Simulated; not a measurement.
# C₂H₇AlOSi: what the fields show

```xyz
12

C    -1.4565    0.4545    1.6710
Al    0.1504    0.1909    0.6029
C     0.8165    0.8930   -1.1610
O     1.3018   -0.2505   -1.8716
Si    0.8889   -1.5089   -0.7417
H    -1.5100    1.5545    2.0458
H    -1.5123   -0.2116    2.5121
H    -2.3505    0.3598    1.0012
H     0.0616    1.4599   -1.6540
H     1.7350    1.5459   -0.9635
H     2.1089   -2.1489   -0.2292
H    -0.1568   -2.3939   -1.1780
```

Method: SCF B3LYP, Gaussian basis.

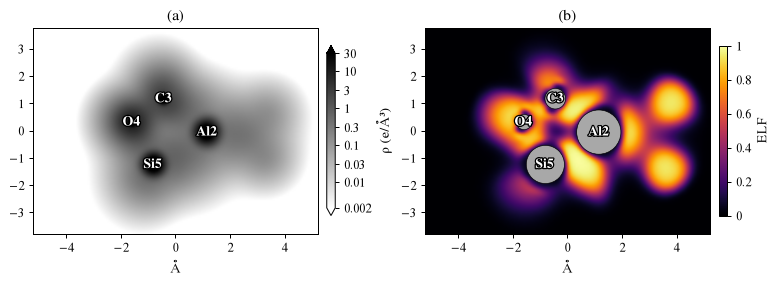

Figure 1. (a) electron density; (b) ELF on the plane of atoms Al2, Si5 and O4. Grey discs cover the atomic cores in the ELF map.

Q: Describe what can be read from this map.

A:
- The plane passes through Al, C, O and Si nuclei.
- C–O (1.43 Å): ρ at the midpoint is about 1.9 e/Å³, with its minimum of 1.7 e/Å³ about 0.5 Å from C; the ELF peaks at about 0.85 between the atoms (a shared but strongly polarised pair).
- Si–O (1.74 Å): ρ is about 1 e/Å³ halfway; the ELF peaks at about 0.85 between the atoms, as expected for a polar covalent bond.
- Al–Si (2.29 Å): ρ at the midpoint is about 0.56 e/Å³; the ELF peaks at about 0.95 between the atoms; a shared electron pair.
- C–Al (2.01 Å): ρ is about 0.68 e/Å³ halfway; the ELF peaks at about 0.95 between the atoms (a shared but strongly polarised pair).
- The ELF also peaks beside O4, away from the bonds: lone-pair regions.

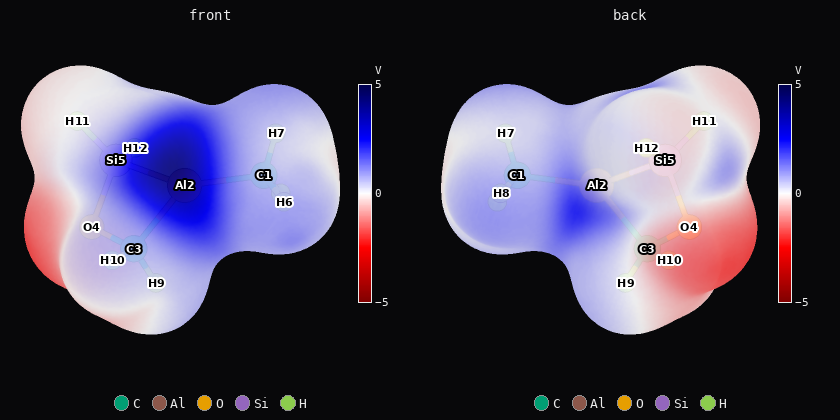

Figure 2. The electrostatic potential painted on the density surface at 0.002 e/bohr³, seen from the front and from behind; the colour scale runs from red (negative) to blue (positive).

Q: Describe the electrostatic potential map.

A: The most negative region (about −1.8 V) lies over O4, the most positive (about +4.1 V) over Al2. O4 is a likely acceptor of a hydrogen bond.

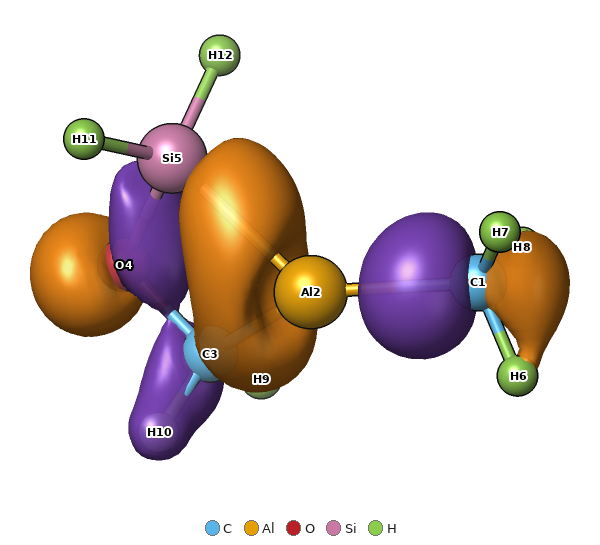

Figure 3. The HOMO−1 at ±0.15 Å⁻³ᐟ² (orange and purple are the two phases), seen at a tilt.

Q: Where does this orbital lie, and at what energy?

A: By Hirshfeld shares it lies mainly on O4 (about 25 %), C1 (about 20 %), Al2 (about 20 %), C3 (about 15 %) and Si5 (about 15 %). Its energy is −7.09 eV.

The run behind this (12 atoms in its input) took 9.1 s of wall time on one thread of Arm Neoverse V1. The host was shared, so the time is rough. The program was a development build.
